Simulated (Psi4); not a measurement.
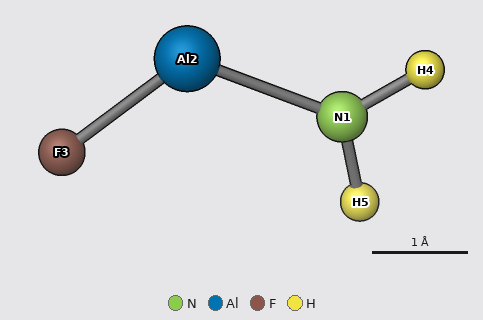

The structure as given in the input (ball-and-stick view, seen at a tilt; atoms are numbered from 1 in the order of the input). Sticks mark near contacts.

## AlNH2F: single-point calculation

AlNH2F, multiplicity 2, computed with SCS-MP2/aug-cc-pVDZ, UHF (Psi4 1.11).

The geometry was optimised with PBE/pcseg-1.

Input file (calc.in):
```
memory 1600 mb

molecule molecule1 {
  0 2
  N     -0.398390     0.513402    -0.276121
  Al     0.631850    -0.273429     0.958891
  F      1.241094    -1.812730     0.587837
  H     -0.825061     1.436043    -0.175568
  H     -0.640337     0.098690    -1.180982
  symmetry c1
}

set basis aug-cc-pVDZ
set reference uhf
set freeze_core true

energy_value = energy("scs-mp2")
```

Hardware: 1 thread of AMD EPYC (Zen 5), 192 GiB of memory available, shared host.

Launch command:
```bash
psi4 -i calc.in -o calc.out -n 1
```

What the program printed:
```
Psi4 1.11 release

   => Loading Basis Set <=

    Name: AUG-CC-PVDZ
    Role: ORBITAL
    Keyword: BASIS

         ---------------------------------------------------------
                                   SCF
                              UHF Reference
                        1 Threads,   1525 MiB Core
         ---------------------------------------------------------

  ==> Geometry <==

    Molecular point group: c1
    Full point group: C1

    Geometry (in Angstrom), charge = 0, multiplicity = 2:

       Center              X                  Y                   Z               Mass
    ------------   -----------------  -----------------  -----------------  -----------------
         N           -0.939878102097     1.046970932852    -0.789141894033    14.003074004430
         AL           0.090361897903     0.260139932852     0.445870105967    26.981538530000
         F            0.699605897903    -1.279161067148     0.074816105967    18.998403162730
         H           -1.366549102097     1.969611932852    -0.688588894033     1.007825032230
         H           -1.181825102097     0.632258932852    -1.694002894033     1.007825032230

  Running in c1 symmetry.

  Rotational constants: A =      1.17733  B =      0.20813  C =      0.17687 [cm^-1]
  Rotational constants: A =  35295.54853  B =   6239.63822  C =   5302.28635 [MHz]
  Nuclear repulsion =   90.318147842801139

  Charge       = 0
  Multiplicity = 2
  Electrons    = 31
  Nalpha       = 16
  Nbeta        = 15

  ==> Algorithm <==

  SCF Algorithm Type is PK.
  DIIS enabled.
  MOM disabled.
  Fractional occupation disabled.
  Guess Type is SAD.
  Energy threshold   = 1.00e-08
  Density threshold  = 1.00e-08
  Integral threshold = 1.00e-12

  ==> Primary Basis <==

  Basis Set: AUG-CC-PVDZ
    Blend: AUG-CC-PVDZ
    Number of shells: 39
    Number of basis functions: 91
    Number of Cartesian functions: 97
    Spherical Harmonics?: true
    Max angular momentum: 2

  ==> Integral Setup <==

  Using in-core PK algorithm.
   Calculation information:
      Number of atoms:                   5
      Number of AO shells:              39
      Number of primitives:            117
      Number of atomic orbitals:        97
      Number of basis functions:        91

      Integral cutoff                 1.00e-12
      Number of threads:                 1

  Performing in-core PK
  Using 17526782 doubles for integral storage.
  We computed 302289 shell quartets total.
  Whereas there are 304590 unique shell quartets.

  ==> DiskJK: Disk-Based J/K Matrices <==

    J tasked:                  Yes
    K tasked:                  Yes
    wK tasked:                  No
    Memory [MiB]:             1144
    Schwarz Cutoff:          1E-12

  Minimum eigenvalue in the overlap matrix is 4.8571359252E-04.
  Reciprocal condition number of the overlap matrix is 6.4253491217E-05.
    Using symmetric orthogonalization.

  ==> Pre-Iterations <==

  SCF Guess: Superposition of Atomic Densities via on-the-fly atomic UHF (no occupation information).

   -------------------------
    Irrep   Nso     Nmo
   -------------------------
     A         91      91
   -------------------------
    Total      91      91
   -------------------------

  ==> Iterations <==

                        Total Energy        Delta E     RMS |[F,P]|

   @UHF iter SAD:  -395.87692900255422   -3.95877e+02   0.00000e+00
   @UHF iter   1:  -396.88270436282215   -1.00578e+00   7.17080e-03 ADIIS/DIIS
   @UHF iter   2:  -396.99819934033127   -1.15495e-01   4.83968e-03 ADIIS/DIIS
   @UHF iter   3:  -397.07460214808862   -7.64028e-02   3.80975e-04 ADIIS/DIIS
   @UHF iter   4:  -397.07637998593401   -1.77784e-03   9.22792e-05 DIIS
   @UHF iter   5:  -397.07653488176385   -1.54896e-04   3.49926e-05 DIIS
   @UHF iter   6:  -397.07655256572929   -1.76840e-05   1.61538e-05 DIIS
   @UHF iter   7:  -397.07655532005646   -2.75433e-06   5.29688e-06 DIIS
   @UHF iter   8:  -397.07655583484313   -5.14787e-07   1.71809e-06 DIIS
   @UHF iter   9:  -397.07655587823990   -4.33968e-08   5.25794e-07 DIIS
   @UHF iter  10:  -397.07655588285036   -4.61046e-09   1.96209e-07 DIIS
   @UHF iter  11:  -397.07655588373183   -8.81471e-10   1.06518e-07 DIIS
   @UHF iter  12:  -397.07655588408164   -3.49814e-10   4.63806e-08 DIIS
   @UHF iter  13:  -397.07655588414764   -6.59952e-11   1.59134e-08 DIIS
   @UHF iter  14:  -397.07655588415258   -4.94538e-12   7.82092e-09 DIIS
  Energy and wave function converged.

  ==> Post-Iterations <==

   @Spin Contamination Metric:   2.362550970E-03
   @S^2 Expected:                7.500000000E-01
   @S^2 Observed:                7.523625510E-01
   @S   Expected:                5.000000000E-01
   @S   Observed:                5.000000000E-01

    Orbital Energies [Eh]
    ---------------------

    Alpha Occupied:

       1A    -58.520944     2A    -26.253923     3A    -15.550927
       4A     -4.931424     5A     -3.246246     6A     -3.243458
       7A     -3.241733     8A     -1.527242     9A     -1.115962
      10A     -0.670201    11A     -0.645497    12A     -0.610803
      13A     -0.603751    14A     -0.581011    15A     -0.407293
      16A     -0.336514

    Alpha Virtual:

      17A      0.027788    18A      0.031455    19A      0.036817
      20A      0.046142    21A      0.072618    22A      0.077812
      23A      0.078545    24A      0.123546    25A      0.136179
      26A      0.165661    27A      0.171233    28A      0.182371
      29A      0.198438    30A      0.206594    31A      0.206955
      32A      0.225309    33A      0.229323    34A      0.283969
      35A      0.314737    36A      0.344569    37A      0.362067
      38A      0.392358    39A      0.396232    40A      0.401453
      41A      0.418558    42A      0.428331    43A      0.449143
      44A      0.493940    45A      0.497737    46A      0.527895
      47A      0.529048    48A      0.561590    49A      0.574089
      50A      0.607200    51A      0.641106    52A      0.658275
      53A      0.662663    54A      0.759369    55A      0.825475
      56A      0.890007    57A      0.901549    58A      0.923201
      59A      0.957892    60A      1.057347    61A      1.277713
      62A      1.309880    63A      1.404334    64A      1.428331
      65A      1.443694    66A      1.554031    67A      1.563590
      68A      1.625056    69A      1.824054    70A      1.881883
      71A      1.961355    72A      2.017580    73A      2.056314
      74A      2.121566    75A      2.203428    76A      2.227770
      77A      2.262659    78A      2.418786    79A      2.441700
      80A      2.527181    81A      2.681247    82A      2.772720
      83A      2.807956    84A      2.935967    85A      3.273398
      86A      3.497634    87A      4.925021    88A      4.940668
      89A      5.022501    90A      5.078593    91A      5.095041

    Beta Occupied:

       1A    -58.515820     2A    -26.251443     3A    -15.548011
       4A     -4.921244     5A     -3.239260     6A     -3.238243
       7A     -3.233102     8A     -1.519774     9A     -1.109240
      10A     -0.656041    11A     -0.639026    12A     -0.602787
      13A     -0.601427    14A     -0.561410    15A     -0.408107

    Beta Virtual:

      16A      0.006863    17A      0.033755    18A      0.034612
      19A      0.039721    20A      0.066052    21A      0.073474
      22A      0.091371    23A      0.120103    24A      0.147040
      25A      0.155289    26A      0.169625    27A      0.174041
      28A      0.183032    29A      0.203903    30A      0.210731
      31A      0.211222    32A      0.229259    33A      0.233406
      34A      0.307375    35A      0.318652    36A      0.350746
      37A      0.362902    38A      0.399750    39A      0.415200
      40A      0.420967    41A      0.427610    42A      0.457285
      43A      0.480531    44A      0.496213    45A      0.504061
      46A      0.533012    47A      0.550344    48A      0.574580
      49A      0.588297    50A      0.617663    51A      0.648755
      52A      0.665535    53A      0.670296    54A      0.772312
      55A      0.835108    56A      0.902054    57A      0.904438
      58A      0.937330    59A      0.963302    60A      1.062459
      61A      1.283048    62A      1.310297    63A      1.407963
      64A      1.429798    65A      1.445774    66A      1.556349
      67A      1.566339    68A      1.628904    69A      1.825312
      70A      1.886498    71A      1.963248    72A      2.018329
      73A      2.061824    74A      2.127228    75A      2.206504
      76A      2.230841    77A      2.264935    78A      2.421917
      79A      2.444708    80A      2.528854    81A      2.684664
      82A      2.773860    83A      2.812141    84A      2.941240
      85A      3.275241    86A      3.500347    87A      4.926753
      88A      4.942326    89A      5.026227    90A      5.083949
      91A      5.099646

    Final Occupation by Irrep:
              A
    DOCC [    15 ]
    SOCC [     1 ]
    NA   [    16 ]
    NB   [    15 ]

  @UHF Final Energy:  -397.07655588415258

   => Energetics <=

    Nuclear Repulsion Energy =             90.3181478428011388
    One-Electron Energy =                -732.2575433632434851
    Two-Electron Energy =                 244.8628396362897206
    Total Energy =                       -397.0765558841525831

  UHF NO Occupations:
  HONO-2 :   14  A 1.9994958
  HONO-1 :   15  A 1.9994665
  HONO-0 :   16  A 1.0000000
  LUNO+0 :   17  A 0.0005335
  LUNO+1 :   18  A 0.0005042
  LUNO+2 :   19  A 0.0001062
  LUNO+3 :   20  A 0.0000167

Computation Completed

Properties will be evaluated at   0.000000,   0.000000,   0.000000 [a0]

Properties computed using the SCF density matrix

 Multipole Moments:

 ------------------------------------------------------------------------------------
     Multipole            Electronic (a.u.)      Nuclear  (a.u.)        Total (a.u.)
 ------------------------------------------------------------------------------------

 L = 1.  Multiply by 2.5417464519 to convert [e a0] to [Debye]
 Dipole X            :          2.7030359           -3.1300727           -0.4270368
 Dipole Y            :         -2.5432830            3.4015768            0.8582937
 Dipole Z            :          2.7492000           -2.7154017            0.0337983
 Magnitude           :                                                    0.9592554

 ------------------------------------------------------------------------------------

	total time  =          3 seconds =       0.05 minutes
 MINTS: Wrapper to libmints.

   Calculation information:
      Number of threads:                 1
      Number of atoms:                   5
      Number of AO shells:              39
      Number of SO shells:              39
      Number of primitives:            117
      Number of atomic orbitals:        97
      Number of basis functions:        91

      Number of irreps:                  1
      Integral cutoff                 1.00e-12
      Number of functions per irrep: [  91 ]

 OEINTS: Overlap, kinetic, potential, dipole, and quadrupole integrals
         stored in file 35.

      Computing two-electron integrals...done
      Computed 8511101 non-zero two-electron integrals.
        Stored in file 33.

  Module OCC Options:
  ----------------------------------------------------------------------------
  ACTIVE                        => (empty)
  BASIS_RELATIVISTIC            => (empty)
  BENCH                         => (empty)
  CACHELEVEL                    => (empty)
  CCL_ENERGY                    => (empty)
  CC_MAXITER                    => (empty)
  CC_TYPE                       => (empty)
  CEPA_OS_SCALE                 => (empty)
  CEPA_SOS_SCALE                => (empty)
  CEPA_SS_SCALE                 => (empty)
  CEPA_TYPE                     => (empty)
  CI_TYPE                       => (empty)
  CUBEPROP_BASIS_FUNCTIONS      => (empty)
  CUBEPROP_FILEPATH             => (empty)
  CUBEPROP_ISOCONTOUR_THRESHOLD => (empty)
  CUBEPROP_ORBITALS             => (empty)
  CUBEPROP_TASKS                => (empty)
  CUBIC_BASIS_TOLERANCE         => (empty)
  CUBIC_BLOCK_MAX_POINTS        => (empty)
  CUBIC_GRID_OVERAGE            => (empty)
  CUBIC_GRID_SPACING            => (empty)
  CUTOFF                        => (empty)
  DDX                           => (empty)
  DEBUG                         => (empty)
  DERTYPE                       => (empty)
  DF_BASIS_CC                   => (empty)
  DIE_IF_NOT_CONVERGED          => (empty)
  DIIS_MAX_VECS                 => (empty)
  DIIS_MIN_VECS                 => (empty)
  DKH_ORDER                     => (empty)
  DOCC                          => (empty)
  DO_DIIS                       => (empty)
  DO_LEVEL_SHIFT                => (empty)
  DO_SCS                        => (empty)
  DO_SOS                        => (empty)
  E3_SCALE                      => (empty)
  EA_POLES                      => (empty)
  EKT_EA                        => (empty)
  EKT_IP                        => (empty)
  EP_EA_POLES                   => (empty)
  EP_IP_POLES                   => (empty)
  EP_MAXITER                    => (empty)
  EXTERNAL_POTENTIAL_SYMMETRY   => (empty)
  E_CONVERGENCE                 => 1e-06           !
  FREEZE_CORE                   => TRUE            !
  FREEZE_CORE_POLICY            => (empty)
  FROZEN_DOCC                   => (empty)
  FROZEN_UOCC                   => (empty)
  INTEGRAL_PACKAGE              => (empty)
  IP_POLES                      => (empty)
  LEVEL_SHIFT                   => (empty)
  LITERAL_CFOUR                 => (empty)
  LS_THC_BASIS_TOLERANCE        => (empty)
  LS_THC_DF                     => (empty)
  LS_THC_PRUNING_SCHEME         => (empty)
  LS_THC_RADIAL_POINTS          => (empty)
  LS_THC_SPHERICAL_POINTS       => (empty)
  LS_THC_S_EPSILON              => (empty)
  LS_THC_WEIGHTS_TOLERANCE      => (empty)
  MAT_NUM_COLUMN_PRINT          => (empty)
  MAX_MOGRAD_CONVERGENCE        => (empty)
  MAX_RADIAL_MOMENT             => (empty)
  MBIS_D_CONVERGENCE            => (empty)
  MBIS_MAXITER                  => (empty)
  MBIS_PRUNING_SCHEME           => (empty)
  MBIS_RADIAL_POINTS            => (empty)
  MBIS_SPHERICAL_POINTS         => (empty)
  MOGRAD_DAMPING                => (empty)
  MOLDEN_WITH_VIRTUAL           => (empty)
  MO_MAXITER                    => (empty)
  MO_READ                       => (empty)
  MO_STEP_MAX                   => (empty)
  MO_WRITE                      => (empty)
  MP2_OS_SCALE                  => (empty)
  MP2_SOS_SCALE                 => (empty)
  MP2_SOS_SCALE2                => (empty)
  MP2_SS_SCALE                  => (empty)
  MP2_TYPE                      => (empty)
  MP_TYPE                       => (empty)
  NAT_ORBS                      => (empty)
  NUM_FROZEN_DOCC               => (empty)
  NUM_FROZEN_UOCC               => (empty)
  NUM_GPUS                      => (empty)
  OCC_ORBS_PRINT                => (empty)
  OEPROP                        => (empty)
  OPT_METHOD                    => (empty)
  ORBITAL_OPTIMIZER_PACKAGE     => (empty)
  ORB_OPT                       => FALSE           !
  ORB_RESP_SOLVER               => (empty)
  ORTH_TYPE                     => (empty)
  OS_SCALE                      => (empty)
  PARENT_SYMMETRY               => (empty)
  PCG_BETA_TYPE                 => (empty)
  PCG_CONVERGENCE               => (empty)
  PCG_MAXITER                   => (empty)
  PCM                           => (empty)
  PE                            => (empty)
  PRINT                         => (empty)
  PRINT_NOONS                   => (empty)
  PROPERTIES                    => (empty)
  PROPERTIES_ORIGIN             => (empty)
  PUREAM                        => (empty)
  QC_MODULE                     => (empty)
  RAS1                          => (empty)
  RAS2                          => (empty)
  RAS3                          => (empty)
  RAS4                          => (empty)
  RELATIVISTIC                  => (empty)
  RELAXED                       => (empty)
  REMP_A                        => (empty)
  RESTRICTED_DOCC               => (empty)
  RESTRICTED_UOCC               => (empty)
  RMS_MOGRAD_CONVERGENCE        => (empty)
  R_CONVERGENCE                 => (empty)
  SCF_TYPE                      => (empty)
  SCREENING                     => (empty)
  SCS_TYPE                      => (empty)
  SOCC                          => (empty)
  SOS_TYPE                      => (empty)
  SPIN_SCALE_TYPE               => SCS             !
  SS_SCALE                      => (empty)
  SYMMETRIZE                    => (empty)
  TPDM_ABCD_TYPE                => (empty)
  WFN                           => (empty)
  WFN_TYPE                      => OMP2            !
  WRITER_FILE_LABEL             => (empty)
  ZORA_BASIS_TOLERANCE          => (empty)
  ZORA_NR_DEBUG                 => (empty)
  ZORA_PRUNING_SCHEME           => (empty)
  ZORA_RADIAL_POINTS            => (empty)
  ZORA_SPHERICAL_POINTS         => (empty)

 ==============================================================================
 ==============================================================================
 ==============================================================================

                             MP2

 ==============================================================================
 ==============================================================================
 ==============================================================================

	MO spaces per irreps...

	IRREP   FC   AOCC  BOCC  AVIR    BVIR  FV
	==========================================
	   A     7     9     8    75     76     0
	==========================================

	Computing MP2 energy using SCF MOs (Canonical MP2)...
	==============================================================================
	Nuclear Repulsion Energy (a.u.)    :    90.31814784280114
	SCF Energy (a.u.)                  :  -397.07655588415258
	REF Energy (a.u.)                  :  -397.07655588415258
	Alpha-Alpha Contribution (a.u.)    :    -0.05949701491599
	Alpha-Beta Contribution (a.u.)     :    -0.32404564257954
	Beta-Beta Contribution (a.u.)      :    -0.05698787825922
	Scaled_SS Correlation Energy (a.u.):    -0.03882829772507
	Scaled_OS Correlation Energy (a.u.):    -0.38885477109545
	SCS-MP2 Total Energy (a.u.)        :  -397.50423895297308
	SOS-MP2 Total Energy (a.u.)        :  -397.46541065524804
	SCSN-MP2 Total Energy (a.u.)       :  -397.28156929614090
	SCS-MP2-VDW Total Energy (a.u.)    :  -397.54957675324198
	SOS-PI-MP2 Total Energy (a.u.)     :  -397.53021978376393
	MP2 Correlation Energy (a.u.)      :    -0.44053053575475
	MP2 Total Energy (a.u.)            :  -397.51708641990734
	==============================================================================

	total time  =          2 seconds =       0.03 minutes

    Psi4 run time: 0:00:05.81
```

Summary:

| quantity | value |
| --- | --- |
| outcome | converged |
| total energy | −397.504239 hartree |
| SCF energy | −397.076556 hartree |
| MP2 energy | −397.517086 hartree |
| correlation energy | −0.427683 hartree |
| basis functions | 91 |
| ⟨S²⟩ | 0.752 |
| wall time | 6.9 s |
| peak memory | 0.49 GiB |
